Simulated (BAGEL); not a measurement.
**HF/STO-3G (density fitting with qzvpp-jkfit) run of TiO2 (SMILES [O]=[Ti]=[O])**

What is the vertical ionisation energy of TiO2 at HF/STO-3G (density fitting with qzvpp-jkfit)? 

The calculation is run with BAGEL 1.2.2.

1 further run of the same task is left out (it didn't finish).

## Step 1: The structure to begin with

TiO2 has 3 atoms, charge 0, and is taken as a singlet. SMILES: `[O]=[Ti]=[O]`. The coordinates come from a PBE0-D4/def2-TZVP relaxation.

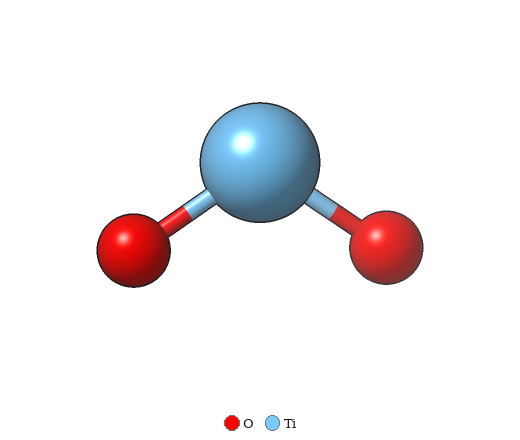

The structure, seen from a chosen angle (oxygen red, titanium blue).

## Step 2: The energy at HF/STO-3G (density fitting with qzvpp-jkfit)

Contents of input.json:

```json
{ "bagel": [

{
  "title": "molecule",
  "basis": "sto-3g",
  "df_basis": "qzvpp-jkfit",
  "angstrom": true,
  "geometry": [
    { "atom": "O", "xyz": [    0.921000,    0.928800,    0.444600 ] },
    { "atom": "Ti", "xyz": [    0.135000,   -0.492000,    0.331600 ] },
    { "atom": "O", "xyz": [   -1.056100,   -0.436800,   -0.776200 ] }
  ]
},
{
  "title": "hf"
},
{
  "title": "print",
  "file": "orbitals.molden",
  "orbitals": true
}

]}
```

Launch:

```console
$ BAGEL_NUM_THREADS=1 BAGEL input.json > input.out
```

Output:

```text
* using 1 threads per process

  ===============================================================
  ===============================================================

  *** Geometry ***

  { "atom" : "O", "xyz" : [      1.740438,      1.755178,      0.840172 ] },
  { "atom" : "Ti", "xyz" : [      0.255113,     -0.929745,      0.626633 ] },
  { "atom" : "O", "xyz" : [     -1.995740,     -0.825432,     -1.466805 ] },

  Number of auxiliary basis functions:      418

  Since a DF basis is specified, we compute 2- and 3-index integrals:
    o Being stored without compression. Storage requirement is 0.003 GB

  Number of basis functions:       28
  Number of electrons      :       38

    * METHOD: MOLECULE                             0.12

  *** RHF ***

  === Nuclear Repulsion ===
   127.0099190101

      * DIIS with orbital gradients will be used.

  === RHF iteration (sto-3g) ===
      0       -986.95265417          0.04683830           0.01
      1       -985.96936841          0.10698953           0.01
      2       -987.44020843          0.00540218           0.01
      3       -987.44934512          0.00167683           0.01
      4       -987.45190373          0.00098619           0.01
      5       -987.45302786          0.00026437           0.01
      6       -987.45305886          0.00012514           0.01
      7       -987.45307061          0.00005524           0.01
      8       -987.45307169          0.00002938           0.01
      9       -987.45307207          0.00000971           0.01
     10       -987.45307214          0.00000231           0.01
     11       -987.45307214          0.00000106           0.01
     12       -987.45307215          0.00000051           0.01
     13       -987.45307215          0.00000029           0.01
     14       -987.45307215          0.00000014           0.01
     15       -987.45307215          0.00000006           0.01
     16       -987.45307215          0.00000003           0.01
     17       -987.45307215          0.00000001           0.01
     18       -987.45307215          0.00000001           0.01
    * SCF iteration converged.

    * Permanent dipole moment:
           (   -0.572108,     2.084654,    -1.404985) a.u.

    * METHOD: HF                                   0.32

    * METHOD: PRINT                                0.00

  ===============================================================
```

Wall time 0.56 s (1 thread of Arm Neoverse V1, shared host); peak memory 0.08 GiB.

## Step 3: The doublet cation, same level

Contents of input.json:

```json
{ "bagel" : [

{
  "title" : "molecule",
  "basis" : "sto-3g",
  "df_basis" : "qzvpp-jkfit",
  "angstrom" : "true",
  "geometry" : [
    { "atom" : "O", "xyz" : [    0.921000,    0.928800,    0.444600 ] },
    { "atom" : "Ti", "xyz" : [    0.135000,   -0.492000,    0.331600 ] },
    { "atom" : "O", "xyz" : [   -1.056100,   -0.436800,   -0.776200 ] }
  ]
},
{ "title" : "uhf", "charge" : 1, "nopen" : 1 },
{ "title" : "print", "file" : "orbitals.molden", "orbitals" : "true" }

]}
```

Launch:

```console
$ BAGEL_NUM_THREADS=1 BAGEL input.json > input.out
```

Output:

```text
* using 1 threads per process

  ===============================================================
  ===============================================================

  *** Geometry ***

  { "atom" : "O", "xyz" : [      1.740438,      1.755178,      0.840172 ] },
  { "atom" : "Ti", "xyz" : [      0.255113,     -0.929745,      0.626633 ] },
  { "atom" : "O", "xyz" : [     -1.995740,     -0.825432,     -1.466805 ] },

  Number of auxiliary basis functions:      418

  Since a DF basis is specified, we compute 2- and 3-index integrals:
    o Being stored without compression. Storage requirement is 0.003 GB

  Number of basis functions:       28
  Number of electrons      :       38

    * METHOD: MOLECULE                             0.12

  *** Open-shell HF ***

  === Nuclear Repulsion ===
   127.0099190101

      * DIIS with orbital gradients will be used.

  === UHF iteration (sto-3g) ===
      0       -986.93614269          0.07532870           0.02
      1       -986.91334905          0.10213480           0.02
      2       -987.08002892          0.06437461           0.02
      3       -987.28361563          0.00467204           0.02
      4       -987.28985736          0.00214060           0.02
      5       -987.29320433          0.00128800           0.02
      6       -987.29473939          0.00105520           0.02
      7       -987.29649589          0.00068812           0.02
      8       -987.29702415          0.00040686           0.02
      9       -987.29706629          0.00022229           0.02
     10       -987.29711339          0.00013237           0.02
     11       -987.29714044          0.00010025           0.02
     12       -987.29716370          0.00005756           0.02
     13       -987.29716963          0.00003739           0.02
     14       -987.29717098          0.00002920           0.02
     15       -987.29717176          0.00002082           0.02
     16       -987.29717206          0.00001351           0.02
     17       -987.29717220          0.00000861           0.02
     18       -987.29717227          0.00000527           0.02
     19       -987.29717230          0.00000252           0.02
     20       -987.29717230          0.00000138           0.02
     21       -987.29717230          0.00000079           0.02
     22       -987.29717230          0.00000048           0.02
     23       -987.29717230          0.00000036           0.02
     24       -987.29717230          0.00000031           0.02
     25       -987.29717230          0.00000024           0.02
     26       -987.29717230          0.00000016           0.02
     27       -987.29717230          0.00000013           0.02
     28       -987.29717230          0.00000012           0.02
     29       -987.29717230          0.00000011           0.02
     30       -987.29717230          0.00000011           0.02
     31       -987.29717230          0.00000010           0.02
     32       -987.29717230          0.00000009           0.02
     33       -987.29717230          0.00000007           0.02
     34       -987.29717230          0.00000006           0.02
     35       -987.29717230          0.00000005           0.02
     36       -987.29717230          0.00000005           0.02
     37       -987.29717230          0.00000003           0.02
     38       -987.29717230          0.00000002           0.02
     39       -987.29717230          0.00000002           0.02
     40       -987.29717230          0.00000002           0.02
     41       -987.29717230          0.00000002           0.02
     42       -987.29717230          0.00000002           0.02
     43       -987.29717230          0.00000002           0.02
     44       -987.29717230          0.00000001           0.02
     45       -987.29717230          0.00000001           0.02
     46       -987.29717230          0.00000001           0.02
     47       -987.29717230          0.00000001           0.02
     48       -987.29717230          0.00000001           0.02
     49       -987.29717230          0.00000001           0.02
     50       -987.29717230          0.00000001           0.02
    * SCF iteration converged.

    * S^2 (UHF) is 1.0284

    * Permanent dipole moment:
           (   -0.549389,     1.999326,    -1.348112) a.u.

    * METHOD: UHF                                  1.24

    * METHOD: PRINT                                0.00

  ===============================================================
```

Wall time 1.5 s (1 thread of Arm Neoverse V1, shared host); peak memory 0.08 GiB.

## Step 4: Summary of results

At HF/STO-3G (density fitting with qzvpp-jkfit):

| quantity | value |
| --- | --- |
| singlet TiO2: total energy | -987.45307 Eh |
| singlet TiO2: dipole moment | 6.55 D |
| singlet TiO2: HOMO energy | -6.47 eV |
| singlet TiO2: LUMO energy | 3.17 eV |
| singlet TiO2: HOMO–LUMO gap | 9.64 eV |
| doublet cation: total energy | -987.29717 Eh |
| doublet cation: ⟨S²⟩ | 1.028 |
| vertical ionisation energy (to the doublet cation) | 4.242 eV |

What this shows: The vertical ionisation energy comes to 4.24 eV (98 kcal/mol). −ε(HOMO) before ionisation, 6.47 eV, is 2.23 eV above this ionisation energy. In a minimal basis such a difference can be off by several eV, whatever the method. ⟨S²⟩ (doublet cation) is 1.03 where a pure doublet has 0.75: the reference is spin-contaminated.
